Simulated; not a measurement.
# Band structures of In₂S₃ and In₂Te₃

In₂S₃ and In₂Te₃ in single layers of one structure, both calculated with the PBE functional and spin–orbit coupling. They differ in one element alone, S and Te, which stand in one column of the periodic table. Each panel has its zero at its own valence-band top.

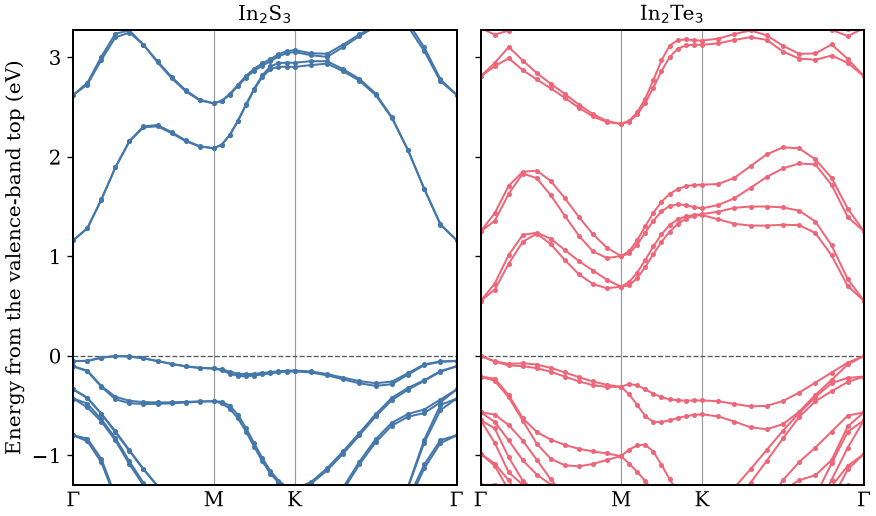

| compound | a (Å) | gap on the path (eV) | kind | valence top | conduction bottom |
| --- | --- | --- | --- | --- | --- |
| In₂S₃ | 3.93 | 1.16 | indirect | between Γ and M (about 30 % of the way from Γ) | Γ |
| In₂Te₃ | 4.40 | 0.55 | direct | Γ | Γ |

From In₂S₃ to In₂Te₃ the gap falls, from 1.16 to 0.55 eV. In₂S₃ is indirect and In₂Te₃ is direct. Spin–orbit coupling is included.

Run times and hardware (SCF and bands, PBE, spin-orbit, 5 atoms, k-mesh 6×6×1, cutoff 420 eV), all on 4 threads of Arm Neoverse V2, shared host:

| formula | wall time |
| --- | --- |
| In2S3 | 52 s |
| In2Te3 | 2.2 min |
